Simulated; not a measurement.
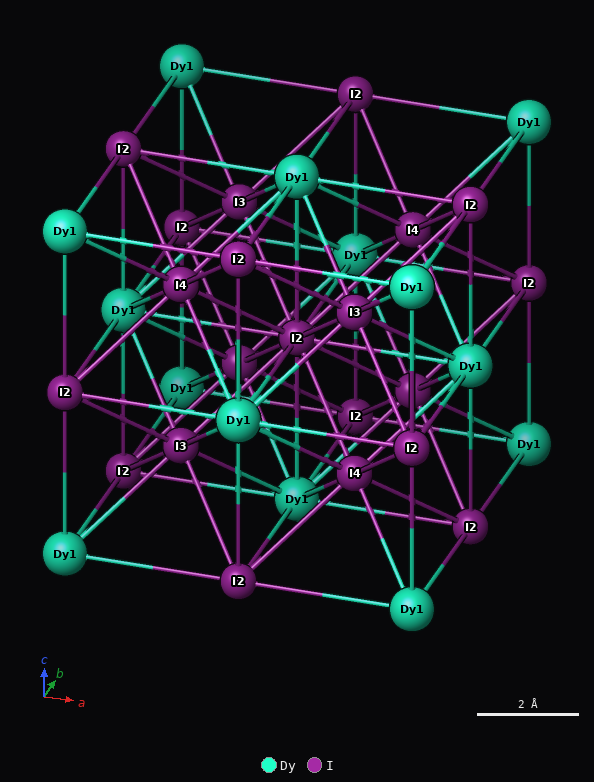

**Figure 1.** The structure (ball-and-stick view of the cell 4 times as large as that of the calculation, set on its symmetry axes, seen at an oblique angle; atoms are numbered from 1 in the order of the input). An atom can appear more than once, as a periodic image.

# Single-point calculation, with input and output: DyI$_{3}$

System: DyI$_{3}$ (4 atoms in the cell).
Method: DFT PBE+U+J, spin-orbit coupling, plane waves, PAW, U = 7 eV, J = 0.9 eV on Dy atom 1 f.

The structure was built on a prototype by a generator; it need not be a known phase. The run did not end well. It belongs to a series of runs on one base structure; here: random orbitals: pairs, high filling. Figures and captions count atoms from 1; the log counts them from 0 in places.

Input:
```yaml
crystal:
  lattice:
    - [0.0, 3.65691561, 3.65691561]
    - [3.65691561, 0.0, 3.65691561]
    - [3.65691561, 3.65691561, 0.0]
  atoms:
    - { symbol: Dy, position: [0.0, 0.0, 0.0], spin: 5.0, spin_axis: [0.57735, 0.57735, 0.57735] }
    - { symbol: I, position: [0.5, 0.5, 0.5] }
    - { symbol: I, position: [0.25, 0.25, 0.25] }
    - { symbol: I, position: [0.75, 0.75, 0.75] }
basis:
  ecutwfc: 420
  ecutrho_ratio: 4
kpoints:
  mp_grid: { grid: [5, 5, 5] }
hamiltonian:
  xc: pbe
  hubbard:
    sites:
      - { site: 0, l: f, u: 7.0, j: 0.9, starting_ns: [{ occupation_matrix: s0 }] }
    occupation_matrices:
      s0:
        spinor_matrix:
          - [[0.92015, 0.0], [0.0, 0.0], [0.0, 0.0], [-0.08673, 0.0], [0.0, 0.0], [0.0, 0.0], [0.0, 0.0], [0.06809, -0.06809], [0.0, 0.0], [0.0, 0.0], [0.11848, -0.11848], [0.0, 0.0], [0.0, 0.0], [0.0, 0.0]]
          - [[0.0, 0.0], [0.76924, 0.0], [0.0, 0.0], [0.0, 0.0], [0.0, 0.0], [0.0, 0.0], [0.0, 0.0], [0.0, 0.0], [0.27424, -0.27424], [0.0, 0.0], [0.0, 0.0], [0.0, 0.0], [0.0, 0.0], [0.0, 0.0]]
          - [[0.0, 0.0], [0.0, 0.0], [0.92015, 0.0], [0.0, 0.0], [0.0, 0.08673], [0.0, 0.0], [0.0, 0.0], [0.0, 0.0], [0.0, 0.0], [0.06809, -0.06809], [0.0, 0.0], [-0.11848, -0.11848], [0.0, 0.0], [0.0, 0.0]]
          - [[-0.08673, 0.0], [0.0, 0.0], [0.0, 0.0], [0.81909, 0.0], [0.0, 0.0], [0.0, 0.0], [0.0, 0.0], [0.11848, -0.11848], [0.0, 0.0], [0.0, 0.0], [0.20615, -0.20615], [0.0, 0.0], [0.0, 0.0], [0.0, 0.0]]
          - [[0.0, 0.0], [0.0, 0.0], [0.0, -0.08673], [0.0, 0.0], [0.81909, 0.0], [0.0, 0.0], [0.0, 0.0], [0.0, 0.0], [0.0, 0.0], [0.11848, 0.11848], [0.0, 0.0], [0.20615, -0.20615], [0.0, 0.0], [0.0, 0.0]]
          - [[0.0, 0.0], [0.0, 0.0], [0.0, 0.0], [0.0, 0.0], [0.0, 0.0], [0.76924, 0.0], [0.0, 0.0], [0.0, 0.0], [0.0, 0.0], [0.0, 0.0], [0.0, 0.0], [0.0, 0.0], [0.27424, -0.27424], [0.0, 0.0]]
          - [[0.0, 0.0], [0.0, 0.0], [0.0, 0.0], [0.0, 0.0], [0.0, 0.0], [0.0, 0.0], [0.76924, 0.0], [0.0, 0.0], [0.0, 0.0], [0.0, 0.0], [0.0, 0.0], [0.0, 0.0], [0.0, 0.0], [0.27424, -0.27424]]
          - [[0.06809, 0.06809], [0.0, 0.0], [0.0, 0.0], [0.11848, 0.11848], [0.0, 0.0], [0.0, 0.0], [0.0, 0.0], [0.78397, 0.0], [0.0, 0.0], [0.0, 0.0], [-0.32369, 0.0], [0.0, 0.0], [0.0, 0.0], [0.0, 0.0]]
          - [[0.0, 0.0], [0.27424, 0.27424], [0.0, 0.0], [0.0, 0.0], [0.0, 0.0], [0.0, 0.0], [0.0, 0.0], [0.0, 0.0], [0.22076, 0.0], [0.0, 0.0], [0.0, 0.0], [0.0, 0.0], [0.0, 0.0], [0.0, 0.0]]
          - [[0.0, 0.0], [0.0, 0.0], [0.06809, 0.06809], [0.0, 0.0], [0.11848, -0.11848], [0.0, 0.0], [0.0, 0.0], [0.0, 0.0], [0.0, 0.0], [0.78397, 0.0], [0.0, 0.0], [0.0, 0.32369], [0.0, 0.0], [0.0, 0.0]]
          - [[0.11848, 0.11848], [0.0, 0.0], [0.0, 0.0], [0.20615, 0.20615], [0.0, 0.0], [0.0, 0.0], [0.0, 0.0], [-0.32369, 0.0], [0.0, 0.0], [0.0, 0.0], [0.40679, 0.0], [0.0, 0.0], [0.0, 0.0], [0.0, 0.0]]
          - [[0.0, 0.0], [0.0, 0.0], [-0.11848, 0.11848], [0.0, 0.0], [0.20615, 0.20615], [0.0, 0.0], [0.0, 0.0], [0.0, 0.0], [0.0, 0.0], [0.0, -0.32369], [0.0, 0.0], [0.40679, 0.0], [0.0, 0.0], [0.0, 0.0]]
          - [[0.0, 0.0], [0.0, 0.0], [0.0, 0.0], [0.0, 0.0], [0.0, 0.0], [0.27424, 0.27424], [0.0, 0.0], [0.0, 0.0], [0.0, 0.0], [0.0, 0.0], [0.0, 0.0], [0.0, 0.0], [0.22076, 0.0], [0.0, 0.0]]
          - [[0.0, 0.0], [0.0, 0.0], [0.0, 0.0], [0.0, 0.0], [0.0, 0.0], [0.0, 0.0], [0.27424, 0.27424], [0.0, 0.0], [0.0, 0.0], [0.0, 0.0], [0.0, 0.0], [0.0, 0.0], [0.0, 0.0], [0.22076, 0.0]]
    ns_hold: { iters: 12 }
scf:
  occupations: { method: gaussian, width: 0.05 }
  lower_state_search: "off"
  max_iter: 150
output:
  forces: true
  stress: true
  eigenvalues: true
  populations: true
  hubbard: { sites: [{ site: 0, l: f }] }
magnetization:
  noncollinear: true
  spin_orbit: true
```

Launch command:
```bash
dft run input.yaml --threads 4 --pin off --max-ram 6144MiB --backend cpu --events-out ev --progress --plain --runs-dir out
```

The program's output:
```
Warning: crystal.symmetry: narrowed to the stabiliser of the occupation matrices — unitary ops 6 → 2, anti-unitary 6 → 0; lowered by the specified shell (site 0, l: f); largest admitted image defect 4.4e-16, smallest excluded 5.6e-1 — at a splitting's scale: the group the occupation matrices' own texture admits
Warning: output.stress: scf.convergence.dr2_threshold = 1e-7 eV (the SCF's general default) is looser than the 4e-10 eV advised for a printed stress (1e-10 eV for each atom of the cell: 4). What an SCF threshold leaves in a stress goes as its square root, and in the free energy as the threshold itself, and one threshold admits the most on a small cell: of the crystals measured, under no hybrid functional and no lock of the moments, on runs that ended without the residual-converged pass, on stresses that held no estimate of that error, the worst erred by over 100 MPa in a component at 1e-7 eV an atom and by under 5 at 1e-10. Set scf.convergence.dr2_threshold to 4e-10 eV or tighter. The threshold is an SCF's pass mark: one that does not reach it within its budget of iterations ends unconverged, or closes short of it on a stop that the run arms, and scf.convergence.dr2_threshold's page says what that costs each kind of run
Dy: projections on atomic orbitals take those of the free atom [Kr 4d10] 4f10 5s2 5p6 5d0 6s2, of charge +0.00 (hamiltonian.pseudopotentials.projection_atoms); the dataset's partial waves leave at most 3.6e-4 of an orbital's norm unspanned inside its sphere
I: projections on atomic orbitals take those of the free atom [Kr] 4d10 5s2 5p5, of charge +0.00 (hamiltonian.pseudopotentials.projection_atoms); the dataset's partial waves leave at most 1.7e-7 of an orbital's norm unspanned inside its sphere
Engine: dft, aarch64-unknown-linux-gnu
Pseudopotentials: kind: paw_fr
Pseudopotential: Dy, paw_fr, valence charge 20, recommended cutoff 420 eV (normal), Dy.paw#standard-fr
Pseudopotential: I, paw_fr, valence charge 17, recommended cutoff 420 eV (normal), I.paw#standard-fr
Functional definition: PBE
  parameter kappa = 0.804
  parameter beta = 0.06672455060314922
  exchange = pbe_x(kappa = kappa, mu = beta*pi^2/3)
  correlation = pbe_c(beta = beta)
Crystal: 4 atoms, lattice volume = 97.808 Å³
Basis set: ecut = 420 eV, 1917 PW (Γ), exchange–correlation on 72×72×72 points (8 copies of the dense FFT grid, shifted against one another)
Bands: 86, of which v1, the nominal top of the filled ones, is band 71 counted from 1 (70 counted from 0)
Symmetry: 2 space group operations
k-points: 63 of 125
Projection manifold: j_resolved (fully-relativistic pseudo-atomic orbitals)
Non-local potential: Dy, projectors of the file, l = 0: 3, l = 1: 4, l = 2: 4, l = 3: 6
Non-local potential: I, projectors of the file, l = 0: 2, l = 1: 4, l = 2: 4, l = 3: 4
PAW form: soft (Blöchl's): semilocal exchange-correlation on the pseudo side does not see the compensation charge
PAW one-centre angular grid: Dy, 590 points (default); XC on 64 Gauss nodes
PAW one-centre angular grid: I, 590 points (default); XC on 96 Gauss nodes
Initial density: superposition of atomic densities (chi_scale 0.1, normalization cell, long waves kept (reshape's long-wave potential 0.00 eV rms))
Starting moments: Σ|m| = 5 μB on 1 of 4 sites
Initial wavefunctions: pseudopotential atomic-orbital guess
Functional: x = pbe(κ = 0.804, μ = 0.2195149727645171), c = pbe(β = 0.06672455060314922)
SCF iter   1: F=—  HF=-33171.289577 eV  |F-HF|=—  |Δ(HF+E_count)|=         —  Δρ=3.96e-1  dr2=1.91e2  dr2_m=9.36e0  ethr=3.10e-3  |M|=1.81e0 ∫|m|=1.87e0 μB  |m|>n=0.0e0 m-floor=0.0e0 τ_xc=1.0e-15 mc-row=0.0e0  β_m=0.30  ⟨swp⟩=6.7  Hψ=24427  notcnv=0  defer=51
preconditioner: auto → Kerker (q_TF=auto, 2.586 Å⁻¹)  [metal: Δε(μ)=0.004 eV  Ē_g=8.732 eV  σ=0.050 eV  W_gap=0.05  n_scr=26 (ndim 8)  ℏωp=21.9 eV  f_vac=0.000  D(μ)=5.21/eV (n_scr^D=58)]
spin=Noncollinear: Kerker preconditioning applied to the charge; magnetization (m_x, m_y, m_z) channels mix plain (no charge-response kernel on spin).
SCF iter   2: F=—  HF=-33187.832449 eV  |F-HF|=—  |Δ(HF+E_count)|=    1.65e1  Δρ=5.58e-1  dr2=2.19e2  dr2_m=1.57e1  ethr=3.10e-3  |M|=6.55e0 ∫|m|=6.56e0 μB  |m|>n=0.0e0 m-floor=0.0e0 τ_xc=1.7e-3 mc-row=0.0e0  β_m=1.00  ⟨swp⟩=10.2  Hψ=20879  notcnv=0  defer=523
SCF iter   3: F=—  HF=-33161.134587 eV  |F-HF|=—  |Δ(HF+E_count)|=    2.67e1  Δρ=9.39e-2  dr2=3.97e0  dr2_m=3.29e-1  ethr=3.10e-3  |M|=5.08e0 ∫|m|=5.58e0 μB  |m|>n=3.5e-4 m-floor=3.8e-4 τ_xc=1.0e-2 mc-row=3.8e-4  β_m=0.30  ⟨swp⟩=6.0  Hψ=17606  notcnv=0  defer=504
SCF iter   4: F=—  HF=-33162.870625 eV  |F-HF|=—  |Δ(HF+E_count)|=    1.74e0  Δρ=6.60e-2  dr2=6.88e0  dr2_m=1.52e0  ethr=3.10e-3  |M|=4.13e0 ∫|m|=4.46e0 μB  |m|>n=0.0e0 m-floor=2.7e-6 τ_xc=4.3e-3 mc-row=2.7e-6  β_m=0.30  ⟨swp⟩=5.3  Hψ=12792  notcnv=0  defer=569
SCF iter   5: F=—  HF=-33164.121405 eV  |F-HF|=—  |Δ(HF+E_count)|=    1.25e0  Δρ=3.53e-2  dr2=9.81e-1  dr2_m=6.65e-1  ethr=3.10e-3  |M|=4.98e0 ∫|m|=5.27e0 μB  |m|>n=0.0e0 m-floor=0.0e0 τ_xc=2.5e-3 mc-row=0.0e0  β_m=1.00  ⟨swp⟩=4.4  Hψ=10885  notcnv=0  defer=500
SCF iter   6: F=—  HF=-33164.227290 eV  |F-HF|=—  |Δ(HF+E_count)|=   1.06e-1  Δρ=3.50e-2  dr2=1.14e0  dr2_m=9.00e-3  ethr=1.38e-3  |M|=4.98e0 ∫|m|=5.20e0 μB  |m|>n=0.0e0 m-floor=0.0e0 τ_xc=2.1e-3 mc-row=0.0e0  β_m=1.00  ⟨swp⟩=4.3  Hψ=10058  notcnv=0  defer=478
SCF iter   7: F=—  HF=-33164.786083 eV  |F-HF|=—  |Δ(HF+E_count)|=   5.59e-1  Δρ=2.65e-2  dr2=6.66e-1  dr2_m=2.94e-3  ethr=1.38e-3  |M|=4.98e0 ∫|m|=5.17e0 μB  |m|>n=0.0e0 m-floor=0.0e0 τ_xc=2.2e-3 mc-row=0.0e0  β_m=0.30  ⟨swp⟩=5.7  Hψ=12379  notcnv=0  defer=490
Mixer restart at iter 7: flushing history
spin-set hold released at iteration 7 (site moments contracting): the magnetisation degrees of freedom join the quasi-Newton model from the next iteration; the mixer history was flushed
SCF iter   8: F=—  HF=-33165.098132 eV  |F-HF|=—  |Δ(HF+E_count)|=   3.12e-1  Δρ=8.05e-2  dr2=5.77e0  dr2_m=1.90e0  ethr=9.39e-4  |M|=4.12e0 ∫|m|=4.33e0 μB  |m|>n=0.0e0 m-floor=0.0e0 τ_xc=2.4e-3 mc-row=0.0e0  β_m=0.15  ⟨swp⟩=5.1  Hψ=12418  notcnv=0  defer=552  recentre
```

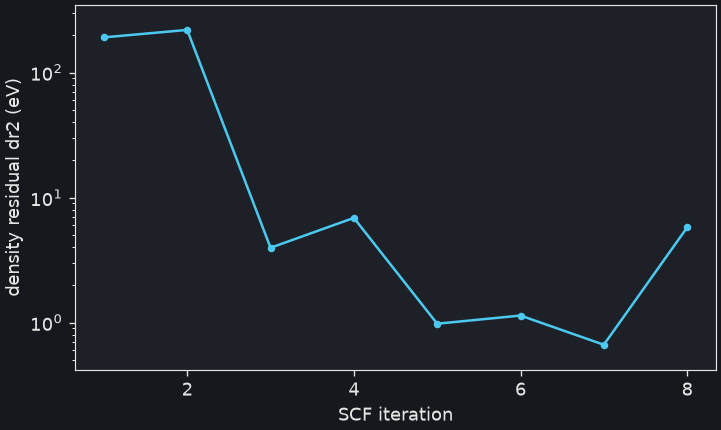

**Figure 2.** Convergence of the self-consistent field: density residual dr2 against the SCF iteration. The run ended after 8 iterations.

```
Error: SIGTERM received: cancelled by the caller after 8 completed SCF iterations
```

What the run reported:

```tsv
quantity	value
outcome	stopped at the time limit
space group (tolerance 0.01 Å)	Fm-3m (225)
hardware	4 threads of Arm Neoverse N1, 16 GiB of memory available, shared host
wall time	93 s (CPU time 6.1 min)
peak memory	1.8 GiB
```

What went wrong:

The run was cut off by its time limit, so the output is incomplete. The program warns: the SCF threshold is looser than advised for the printed stress; the occupation matrices lower the symmetry.
